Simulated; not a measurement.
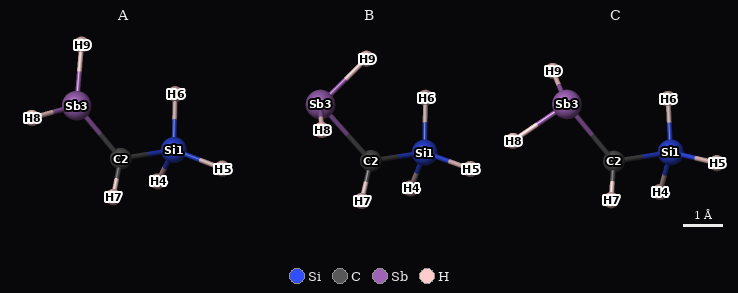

3 geometries from a converged minimum-energy path of CH6SbSi (charge +1), shuffled. The picture is a ball-and-stick view, seen at a tilt.

All numbers below come from an electronic-structure code, RHF/def2-SVP. Set-up: 5 movable images; climbing image; force threshold 0.05 eV/Å; iteration limit 60; starting path through a guess of the saddle point.

Which frame is the top of the path?

A. In order along the path, whose images run from 0 to 6: C (image 1, +0.5 kJ/mol), A (image 3, +23.0 kJ/mol), B (image 6, 0.0 kJ/mol). The motion is an umbrella inversion at Sb3. No bond forms or breaks between the ends. Among the angles between lasting bonds that change up to the highest image: C2–Sb3–H8 95.3° → 122.7°, C2–Sb3–H9 95.3° → 121.5°.

Timing: of two timed runs behind this, the shorter took 88 s of wall time and the longer 1.7 min, on one thread of Intel Xeon Platinum 8488C (Sapphire Rapids). The hosts were shared, and the program was a development build.
